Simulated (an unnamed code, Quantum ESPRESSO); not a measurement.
# 2H-MoSe2, 1 layer, rectangular cell: the energy at a withheld member of a series

**Set-up.** Quantum ESPRESSO 7.5, PBE, GBRV ultrasoft. Cell and atoms are first relaxed; each strained cell is then held, the other axis too, and the atoms relax in it. A periodic run with 15 Å of vacuum in the starting cell gives the vacuum levels, and bands follow along a path. The series steps strain along the second axis. Energies count from the lowest.

| strain along the second axis | energy (eV) |
| --- | --- |
| -4 % | 0.1147 |
| -3 % | 0.0631 |
| -2 % | 0.0275 |
| -1 % | 0.0067 |
| 0 % | 0.0000 |
| 1 % | 0.0061 |
| 2 % | 0.0245 |
| 4 % | 0.0947 |

One more run was made and is withheld. What is the energy at 3 %?

By hand: The rows at 2 % and 4 % give a slope of (0.0947 − (0.0245))/(4 − (2)) = 0.0351, so a straight line gives 0.0596 eV. A parabola through these and the row at 1 % gives 0.0540 eV.

**Check.** 0.0542 eV. The line misses by +0.0054 and the parabola by −0.0002 eV. The parabola does better.

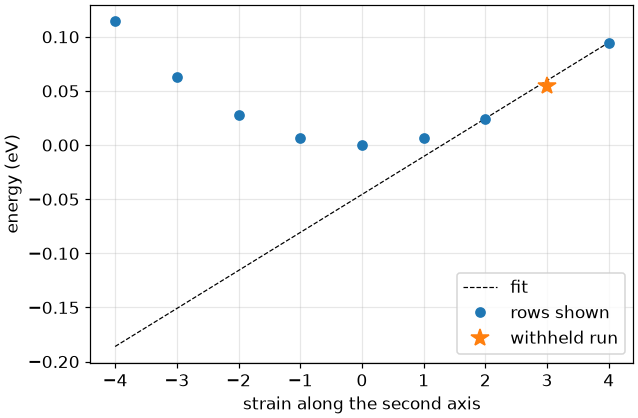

The rows shown, the fit and the withheld run.

**Limits.** Semilocal gaps are too small; the 1×1 cell can't ripple over many cells under compression as a free sheet would. No spin-orbit coupling.

Wall times in the study that this comes from, which may hold more runs than are used here (PBE, MoSe2, 6 atoms), all on 4 MPI ranks of Arm Neoverse V1, shared host:

| program | run | k-mesh | cutoff | runs | wall time |
| --- | --- | --- | --- | --- | --- |
| Quantum ESPRESSO's pw.x | relaxation of atoms | 10×6×1 | 50 Ry | 9 | 99 s to 7.7 min each |
| Quantum ESPRESSO's pw.x | SCF | 10×6×1 | 40 Ry | 9 | 62 to 72 s each |
| Quantum ESPRESSO's pp.x | post-processing | – | – | 9 | 1.1 to 1.2 s each |
| Quantum ESPRESSO's pw.x | bands at fixed density | – | 40 Ry | 9 | 1.9 to 2 min each |

Each time is that of one step. Some steps read the files of earlier runs, which need not all be listed here.
